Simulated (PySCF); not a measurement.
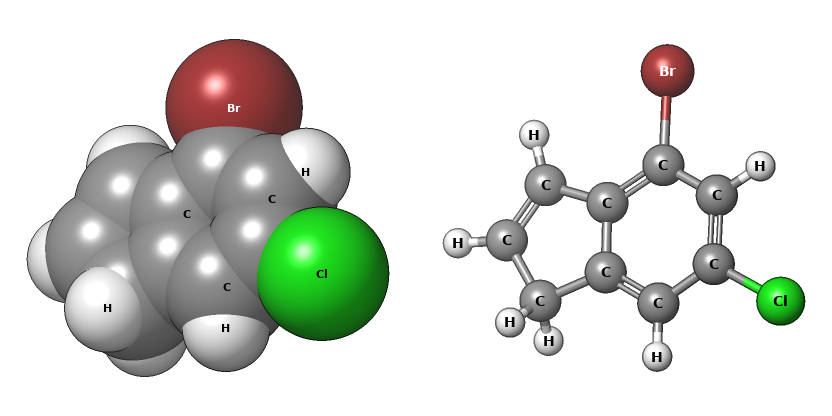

Both panels show the same species.

Computed geometry: GFN2-xTB optimisation. No frequency run is at hand to confirm it as a minimum.

Describe the molecule.

Formula C₉H₆BrCl. Its SMILES string is `Clc1cc(Br)c2c(c1)CC=C2`. Independent rings (smallest set): 1 of 5 members, 1 of 6 members, 1 of them aromatic. Among its groups: alkene, C–Cl bond, C–Br bond. This geometry has Cs symmetry. Coordination: 8 C trigonal planar; 1 C tetrahedral.

The parts below concern this one geometry. Atoms keep their numbers from picture to picture.

## Geometry

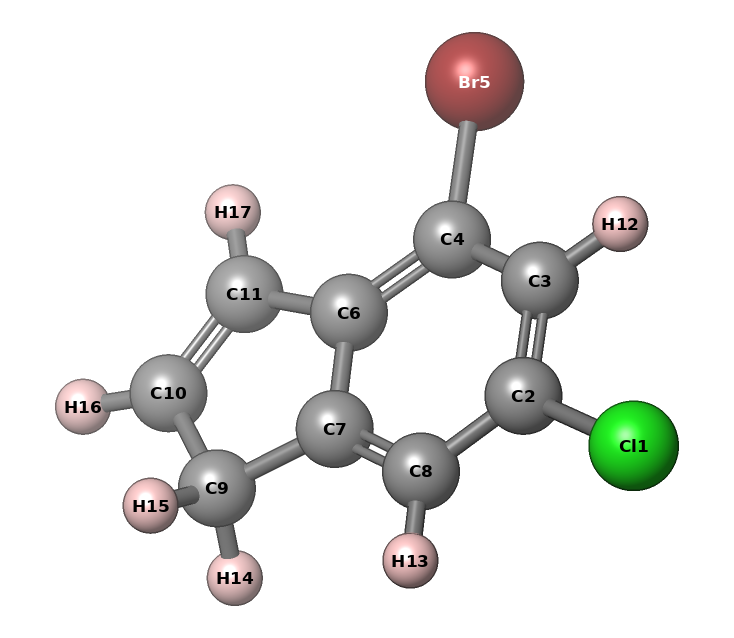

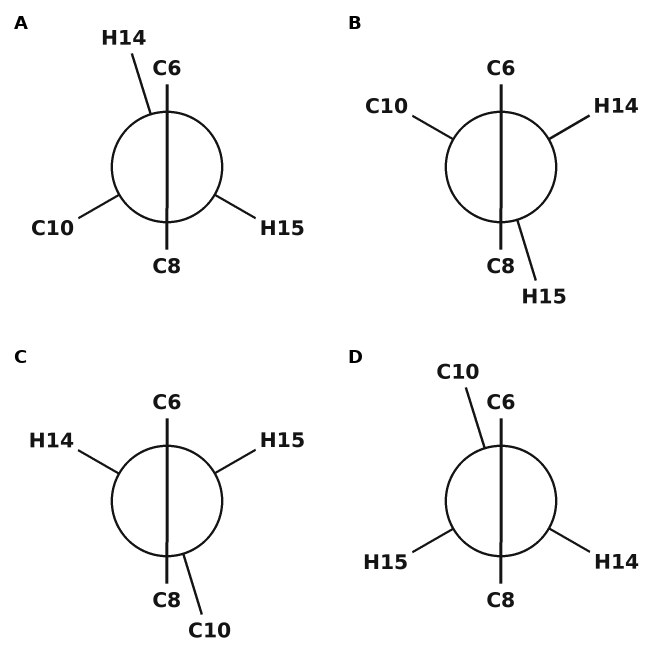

Depth is shown by fading: the farther an atom, the more it takes the colour of the background. Bonds that would overlap in a projection are set slightly apart. No frequency run is at hand to confirm it as a minimum.

Which Newman projection shows the view along C7–C9, with C7 in front?

D. The torsion angle C6–C7–C9–C10 is 0°, synperiplanar (eclipsed).

## NMR shielding

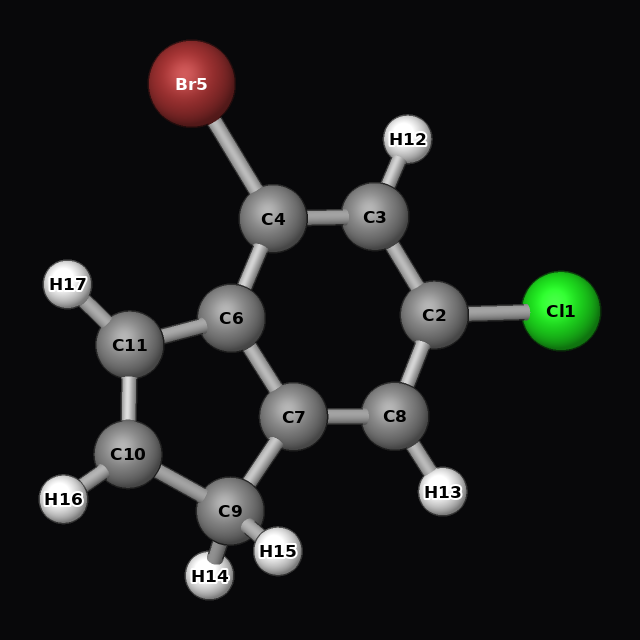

No frequency run is at hand to confirm it as a minimum. Properties computed with GIAO PBE0/pcSseg-1 NMR shielding, non-relativistic, gas phase (PySCF 2.14.0). Principal shieldings σ11 ≤ σ22 ≤ σ33, span Ω = σ33 − σ11, skew κ = 3(σiso − σ22)/Ω.

Give the shielding tensors of the C atoms.

```
atom    σ11    σ22    σ33   σiso      Ω      κ
  C2  −49.0   59.7  122.6   44.4  171.7  −0.27
  C3  −37.8   53.4  136.1   50.6  173.9  −0.05
  C4  −27.7   58.5  120.5   50.4  148.2  −0.16
  C6  −45.4   17.3  139.6   37.2  185.0   0.32
  C7  −50.8    2.3  152.6   34.7  203.4   0.48
  C8  −29.9   48.2  155.2   57.8  185.0   0.16
  C9  130.8  138.6  159.9  143.1   29.1   0.47
 C10  −63.4   45.0  149.1   43.6  212.5  −0.02
 C11  −57.1   60.1  139.9   47.6  196.9  −0.19
```

Shieldings and span in ppm.

## Charges

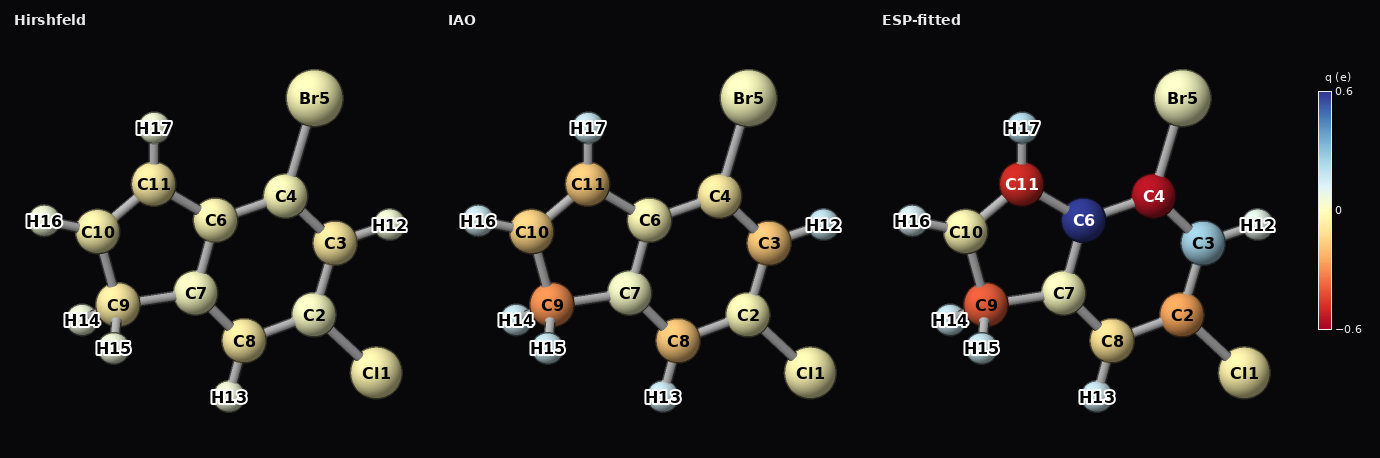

Atomic charges of one calculation by 3 schemes, on one colour scale. No frequency run is at hand to confirm it as a minimum. Method: PBE0/pcSseg-1 (PySCF 2.14.0).

Which scheme gives the most polar picture (largest mean size of the charges)?

The ESP-fitted charges are the largest in size here, and the Hirshfeld charges the smallest.

On which atom do the schemes disagree most?

On C6 (from −0.02 to 0.59 e).

List the charges (e), one line for each set of equivalent atoms.

```csv
atom,Hirshfeld,IAO,ESP-fitted
Cl1,−0.03,−0.03,−0.04
C2,0.01,−0.01,−0.25
C3,−0.07,−0.17,0.25
C4,0.00,−0.06,−0.54
Br5,0.00,0.01,0.02
C6,−0.02,−0.02,0.59
C7,0.01,0.02,0.01
C8,−0.06,−0.17,−0.10
C9,−0.07,−0.28,−0.38
C10,−0.04,−0.14,−0.02
C11,−0.06,−0.16,−0.49
H12,0.05,0.18,0.09
H13,0.05,0.17,0.16
"H14, H15",0.06,0.17,0.17
H16,0.06,0.16,0.14
H17,0.05,0.17,0.21
```

## Quadrupole coupling

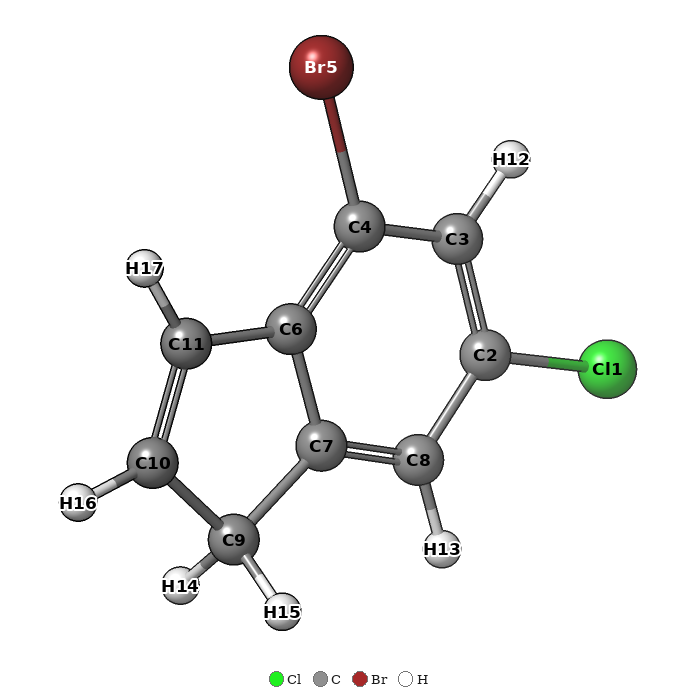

No frequency run is at hand to confirm it as a minimum. Electric field gradients from the ground-state density, PBE0/pcSseg-1 (PySCF 2.14.0), non-relativistic apart from any core potentials.

Give the largest field-gradient component, the quadrupole coupling constant and the asymmetry for 35Cl at Cl1 (Q = −81.7 mb), 79Br at Br5 (Q = 313 mb), 2H at H12 (Q = 2.86 mb), 2H at H13 (Q = 2.86 mb), 2H at H14 (Q = 2.86 mb), 2H at H16 (Q = 2.86 mb).

| atom | V_zz (a.u.) | e²qQ/h (MHz) | η |
| --- | --- | --- | --- |
| Cl1 | 3.925 | −75.3 | 0.08 |
| Br5 | 7.864 | 578.4 | 0.05 |
| H12 | 0.324 | 0.218 | 0.08 |
| H13 | 0.327 | 0.220 | 0.07 |
| H14 | 0.306 | 0.206 | 0.02 |
| H16 | 0.340 | 0.229 | 0.05 |

The geometry is semi-empirical. Around Br such bond lengths and angles can be off by a tenth of an ångström or more and by several degrees, and values that hang on the shape move with them.

The PBE0/pcSseg-1 NMR shielding run behind this (17 atoms in its input) took 51 s of wall time on one thread (processor not recorded).
